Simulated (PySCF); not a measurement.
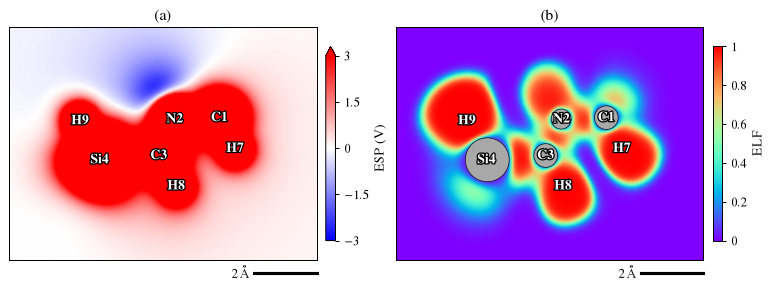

Figure 1: C2H7NSi (SMILES C/N=C/[SiH3]). (a) molecular electrostatic potential; (b) electron localisation function on the plane of atoms C3, Si4 and H9. Grey discs cover the atomic cores in the ELF map.

Geometry: GFN2-xTB, MD frame at 250 fs, 200 K.

The calculation used PySCF, PBE0/pcSseg-1, SCF density, gas phase, non-relativistic.

Input

```
{"job": {"kind": "nmr", "xc": "PBE0", "basis": "pcSseg-1", "pop": false}, "charge": 0, "multiplicity": 1}
C     -2.116200    -0.952300     0.157300
N     -0.883900    -0.267600     0.459100
C      0.113400    -0.658700    -0.218000
Si     1.766100     0.117500     0.174600
H     -2.897200    -0.247000    -0.061500
H     -2.473100    -1.473800     1.076200
H     -2.033900    -1.731800    -0.624200
H      0.148700    -1.483300    -0.984400
H      1.733900     0.987600     1.282500
H      2.659300    -0.964400     0.667100
H      2.284900     0.699600    -1.081800
```

Launched as:

```sh
OMP_NUM_THREADS=1 python probes_run.py task.json out
```

Q: Interpret the plot.

A: The section cuts through C, N, Si and H sites.
C–N (1.27 Å): the ELF peaks at about 0.90 between the atoms; a multiple bond.
C–Si (1.87 Å): the ELF peaks at about 1 between the atoms (a covalent bond).
C–N (1.44 Å): the ELF peaks at about 0.95 between the atoms: a shared electron pair.
Si–H (1.41 Å): the ELF climbs to about 1 towards the hydrogen, as it does in any bond to H.
The ELF also peaks beside N2, away from the bonds: lone-pair regions.
Outside the dense part of the molecule the potential is most negative (−2.4 V) near N2.

The PBE0/pcSseg-1 NMR shielding run behind this (11 atoms in its input) took 8.3 s on one thread of Arm Neoverse V1, with a peak memory of 0.49 GiB. The host was shared, so the time is rough.
